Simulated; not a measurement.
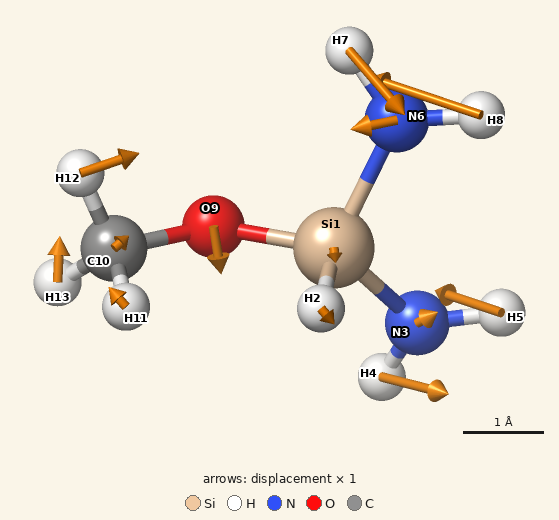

This is a relaxation of CH$_{8}$N$_{2}$OSi. The starting structure is drawn; orange arrows show the displacements, at their true length. The two geometries are superimposed by the best rigid fit.

The picture is a ball-and-stick view, seen at a tilt.

The run prepares the start of a later molecular dynamics calculation, from a guessed geometry.

Level of theory: RKS CAM-B3LYP/STO-3G.

The input:
```yaml
crystal:
  periodic: [false, false, false]
  atoms:
    - { symbol: Si, position_ang: [0.0, 0.0, 0.0] }
    - { symbol: H, position_ang: [0.0, 0.0, 1.46] }
    - { symbol: "N", position_ang: [1.7163, 0.0, -0.6061] }
    - { symbol: H, position_ang: [2.2145, -0.918, -0.7868] }
    - { symbol: H, position_ang: [2.2175, 0.918, -0.7783] }
    - { symbol: "N", position_ang: [-0.8572, 1.4851, -0.6061] }
    - { symbol: H, position_ang: [-1.8773, 1.43, -0.8888] }
    - { symbol: H, position_ang: [-0.3367, 2.4058, -0.6766] }
    - { symbol: O, position_ang: [-0.7913, -1.3709, -0.5594] }
    - { symbol: C, position_ang: [-1.5365, -2.2685, 0.2501] }
    - { symbol: H, position_ang: [-1.2251, -2.1576, 1.3097] }
    - { symbol: H, position_ang: [-2.6187, -2.04, 0.1571] }
    - { symbol: H, position_ang: [-1.349, -3.3106, -0.083] }
basis:
  gaussian: { orbitals: STO-3G }
hamiltonian:
  xc: cam_b3lyp
relax:
  f_tol: 0.02
  max_steps: 40
```

Command:
```bash
dft run input.yaml --threads 1 --pin off --max-ram 2048MiB --backend cpu --events-out ev --progress --plain --runs-dir out
```

Question: Atoms of which element are displaced furthest, and by how much?

Answer: Hydrogen: up to 1.67 Å, against 0.64 Å for oxygen.

Question: What happened in the run?

Answer: H8 moves most after the best rigid fit: 1.67 Å. By element the largest moves are H 1.67 Å, O 0.64 Å, N 0.61 Å, C 0.26 Å, Si 0.20 Å. Near-neighbour distances that change, for instance: Si1–N3 1.820 → 1.739 Å, O9–C10 1.420 → 1.452 Å, Si1–O9 1.679 → 1.705 Å, N3–H4 1.060 → 1.038 Å. Bond angles that change, for instance: Si1–O9–C10 125.0° → 111.5°, H4–N3–H5 120.0° → 107.0°, Si1–N3–H4 120.0° → 115.1°. Among other motions, groups turn about Si1–O9 by about 50°, O9–C10 by about 45°. After 33 accepted moves (39 points after the start) the energy has fallen by 1.026 eV. The largest force component goes from 2.1 to 0.02 eV/Å. The line search rejected the trial steps at points 10, 19, 29, 33, 36, 38 of the run, counted from 0. The run took 110 s on 1 thread of Arm Neoverse V2 (shared host), peak memory 0.15 GiB.

Limits of the set-up: STO-3G is a minimal basis, so the numbers are rough.
